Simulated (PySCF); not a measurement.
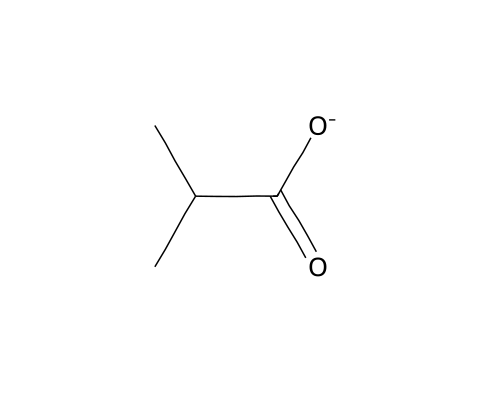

Figure made from data computed with PySCF.

A structural formula. Charge −1, singlet.

**Write the SMILES.**

CC(C)C(=O)[O-]

**Give the formula, hydrogens included.**

C4H7O2, charge -1.

The PBE0-D3(BJ)/def2-SVP geometry optimisation behind this (13 atoms in its input) took 60 s on one thread (processor not recorded).
